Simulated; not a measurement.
# Calculations on CH2FSi

### Relaxation

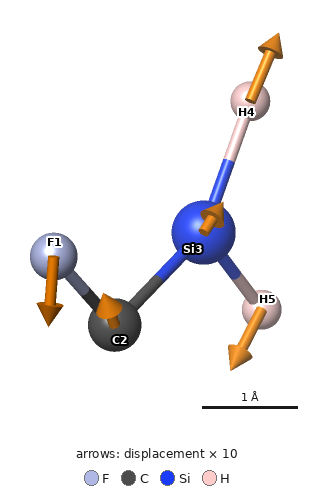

A relaxation of CH₂FSi (charge −1). The starting structure is drawn; orange arrows show the displacements, 10 times their true length. The two geometries are superimposed by the best rigid fit.

A ball-and-stick model, seen from a free direction.

The run was meant to prepare an end point of a later path (torsion) calculation, from a guessed geometry; whether the relaxed structure still is that end point isn't judged here.

Computed with an electronic-structure code, RKS r2SCAN-D4/6-31G*.

The input:
```yaml
crystal:
  periodic: [false, false, false]
  atoms:
    - { symbol: F, position_ang: [0.53771, -1.71945, 1.37073] }
    - { symbol: C, position_ang: [0.76869, -0.30201, 0.98773] }
    - { symbol: Si, position_ang: [-0.18356, 0.2985, -0.33766] }
    - { symbol: H, position_ang: [-1.23774, -0.01463, -1.3688] }
    - { symbol: H, position_ang: [0.11489, 1.73758, -0.65199] }
total_charge: -1
basis:
  gaussian: { orbitals: "6-31G*" }
hamiltonian:
  xc: r2scan
  dispersion: d4
relax:
  f_tol: 0.015
  max_steps: 40
```

Run as
```bash
dft run input.yaml --threads 1 --pin off --max-ram 2048MiB --backend cpu --events-out ev --progress --plain --runs-dir out
```

Q: What happened in the run?

A: Over 7 geometry steps the energy falls by 2.89 kcal/mol. Largest force component: 1.9 eV/Å at the start, 0.0037 eV/Å at the end. The largest move after the best rigid fit is that of H4, 0.082 Å. By element the largest moves are H 0.082 Å, F 0.076 Å, C 0.046 Å, Si 0.044 Å. Some distances before and after: F1–C2 1.486 → 1.401 Å, C2–Si3 1.739 → 1.787 Å, Si3–H4 1.508 → 1.548 Å. Bond angles that change, for instance: H4–Si3–H5 101.2° → 106.1°, F1–C2–Si3 116.1° → 120.4°, C2–Si3–H5 112.4° → 108.9°. Cost: 16 s on 1 thread of Intel(R) Xeon(R) Platinum 8259CL CPU @ 2.50GHz (Skylake/Cascade Lake), with other jobs on the host, peak memory 0.15 GiB.

Limits of the set-up: the basis has no diffuse functions, which an anion needs.

### Relaxation

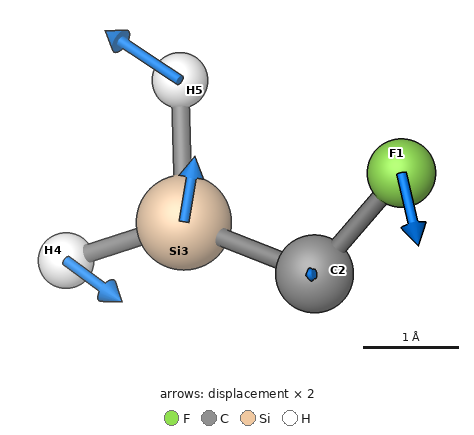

This is a relaxation of CH$_{2}$FSi (charge −1). The starting structure is drawn; blue arrows show the displacements, magnified 2 times. The two geometries are superimposed by the best rigid fit.

Style: ball-and-stick. Shown at a tilt.

The run was meant to prepare an end point of a later path (torsion) calculation, from a guessed geometry; whether the relaxed structure still is that end point isn't judged here.

These are results of RKS r2SCAN-D4/6-31G*, not measurements.

Input
```yaml
crystal:
  periodic: [false, false, false]
  atoms:
    - { symbol: F, position_ang: [0.53771, -1.71945, 1.37073] }
    - { symbol: C, position_ang: [0.76869, -0.30201, 0.98773] }
    - { symbol: Si, position_ang: [-0.18356, 0.2985, -0.33766] }
    - { symbol: H, position_ang: [-0.50386, 1.47841, -1.2196] }
    - { symbol: H, position_ang: [-1.10965, -0.74478, -0.89691] }
total_charge: -1
basis:
  gaussian: { orbitals: "6-31G*" }
hamiltonian:
  xc: r2scan
  dispersion: d4
relax:
  f_tol: 0.015
  max_steps: 40
```

Command:
```bash
dft run input.yaml --threads 1 --pin off --max-ram 2048MiB --backend cpu --events-out ev --progress --plain --runs-dir out
```

Describe the change and its energy.

The largest move after the best rigid fit is that of H5, 0.55 Å. By element the largest moves are H 0.55 Å, F 0.41 Å, Si 0.36 Å, C 0.06 Å. Near-neighbour distances that change, for instance: F1–C2 1.486 → 1.401 Å, C2–Si3 1.739 → 1.787 Å, Si3–H5 1.503 → 1.549 Å, Si3–H4 1.508 → 1.502 Å. Among the angles between lasting bonds that change: C2–Si3–H4 146.4° → 108.8°, C2–Si3–H5 112.4° → 145.1°, H4–Si3–H5 101.2° → 106.0°. After 7 accepted moves (8 points after the start) the energy has fallen by 74.7 kJ/mol. Largest force component: 2.3 eV/Å at the start, 0.009 eV/Å at the end. The line search rejected the trial step at point 6 of the run, counted from 0. Cost: 18 s on 1 thread of Intel(R) Xeon(R) Platinum 8259CL CPU @ 2.50GHz (Skylake/Cascade Lake), with other jobs on the host, peak memory 0.15 GiB.

Limits of the set-up: the basis has no diffuse functions, which an anion needs.

### Path

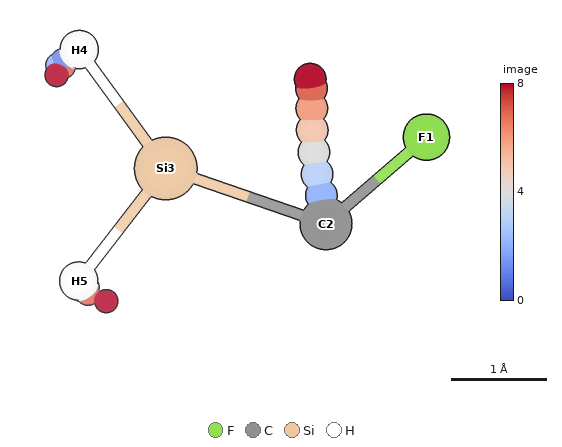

A nudged-elastic-band calculation for CH$_{2}$FSi (charge −1). Images are numbered from 0 (start) to 8 (end). The start is drawn whole; smaller spheres mark the moving atoms (C, H) in the later images, joined by lines and coloured by the number of the image. The picture is a ball-and-stick view, seen face on.

Computed with RKS r2SCAN-D4/6-31G* in the program. Run with 7 movable images; climbing image; force threshold 0.05 eV/Å; iteration limit 60; starting path through a guess of the saddle point.

> What moves, how far, and at what cost in energy?

The motion is an in-plane inversion: the angle F1–C2–Si3 opens from 120° to 174° on the way and closes on the other side (120° at the end). No bond forms or breaks between the ends. Bond angles that change up to the highest image, for instance: F1–C2–Si3 120.4° → 174.3°, C2–Si3–H5 108.9° → 127.9°. The two ends have the same energy, and the highest point, image 4, lies 18.5 kcal/mol above the start. The band converged in 11 iterations, with a climbing image at the top. At the top, the vibrational analysis gives one imaginary mode (430i cm⁻¹), as a transition state must have.

Limits of the set-up: the basis has no diffuse functions, which an anion needs.
